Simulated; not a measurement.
System: CaMgH$_{4}$.

```
Ca Mg H
1.0
     3.62499   -0.00177    0.00110
    -1.81404    3.14072   -0.00053
     0.00506    0.00000   16.93995
Ca Mg H
3 3 12
Direct
  0.00000 0.00000 0.00034
  0.66667 0.33333 0.33367
  0.33333 0.66667 0.66701
  0.33333 0.66667 0.16701
  0.00000 0.00000 0.50034
  0.66666 0.33334 0.83367
  0.33363 0.66670 0.28484
  0.00030 0.00003 0.61818
  0.66696 0.33336 0.95151
  0.66674 0.33334 0.20109
  0.33341 0.66667 0.53442
  0.00008 0.00001 0.86776
  0.99992 0.99999 0.13292
  0.66659 0.33332 0.46626
  0.33325 0.66666 0.79959
  0.33304 0.66663 0.04917
  0.99971 0.99997 0.38250
  0.66637 0.33330 0.71584
```

Space group R-3m (the run itself found P1); a cell that goes back to a database of computed crystals (as listed there, or changed since), not necessarily the ambient phase; started from the BaSrI4-166 prototype, which need not be the ambient phase; changed on purpose from its base cell (shaken).

Level of theory: DFT, PBEsol, plane waves, PAW.

> What will maps of the valence pseudo-density and electron localisation function show?

Mg–H (2.00 Å): ρ at the midpoint is about 0.19 e/Å³; the ELF climbs to about 1 towards the hydrogen; an ionic contact to a hydride ion.
Ca–H (2.25 Å): ρ at the midpoint is about 0.25 e/Å³; the ELF climbs to about 1 towards the hydrogen (a hydride-like H with a filled shell, bound largely ionically).

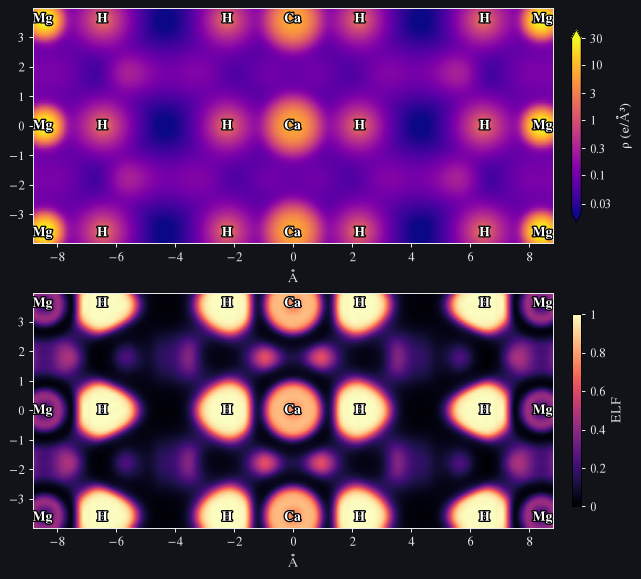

Computed valence pseudo-density and electron localisation function on the (11̄0) plane of the conventional cell, in this order. 

Core electrons are frozen (PAW), and the valence fields are smoothed inside the atomic spheres.

Cost: the PBEsol relaxation behind this (6 atoms in its input) took 57 s on 2 threads of AMD EPYC (Zen 3), with a peak memory of 0.49 GiB. Launch command: `dft run input.yaml --threads 2 --pin off --max-ram 2211MiB --backend cpu --events-out ev --progress --plain --runs-dir out`. The host was shared, so the time is rough. The program was a development build.
